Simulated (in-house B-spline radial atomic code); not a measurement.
The Po⁵⁹⁺ ion; electrons: [Ar] 3d7 (high spin). Method: scalar-relativistic (spin-free one-electron X2C) LDA (Slater, PW92), spin-polarised, spherical fractional occupations, Fermi nucleus, basis-set limit; computed with an in-house B-spline radial code. Radial functions and radii carry no picture-change correction.

```
Z = 84
electrons = 25.0
configuration = [Ar] 3d7
hamiltonian = x2c
method = lda,pw
spin_polarised = True
nucleus = fermi
rms_radius = 5.5628
mass_number = 209
atomic_mass = 208.982430361
speed_of_light = 137.035999084
```

Wanted: the number of electrons inside radius r (solid) and the radial density 4πr²ρ (dashed).

The count levels off at 25 electrons. Half of them lie within 0.107 bohr, 90 % within 0.213 bohr and 99 % within 0.304 bohr. The radial density has minima at 0.020 and 0.093 bohr, where the count stands at 2.0 and 11.2; these part the shells that the density resolves.

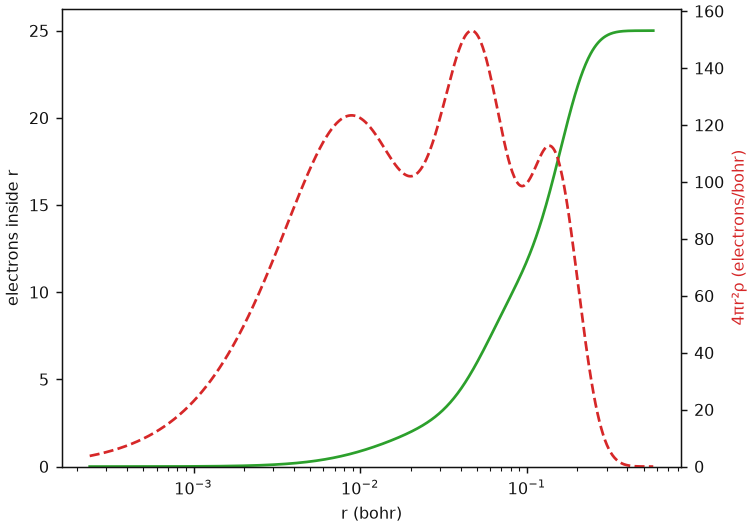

Timing: the calculation behind this took 0.12 s (wall time) on one thread (processor not recorded).
